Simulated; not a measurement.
# Layer-resolved density of states of B/Pt(110)

The density of states of B/Pt(110), projected onto the atoms of each layer (PBE, 4 × 6 k-points in the plane). Symbols along the top name the layers, the dashed line is the Fermi level. The brightest or darkest 1 % of values share one colour.

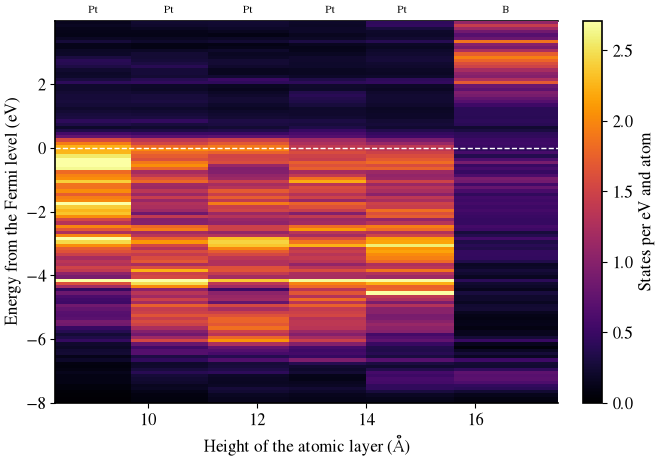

Within 1 eV of the Fermi level the Pt layer at 9.0 Å has the most states, 1.67 per eV and atom, and the B layer at 16.6 Å the fewest, 0.50. There is one B atom to 21.7 Å² of surface. B sits on the upper face alone, on top of metal atoms; whether it would rather sit elsewhere isn't told here. The lower face is bare. Spin–orbit coupling is left out.

Unless a measurement is named, the values are calculated.

Run time: 11 min on 4 threads of Arm Neoverse V1, shared host (relaxation of atoms and DOS, PBE, BPt10, 22 atoms, k-mesh 4×6×1, cutoff 420 eV).
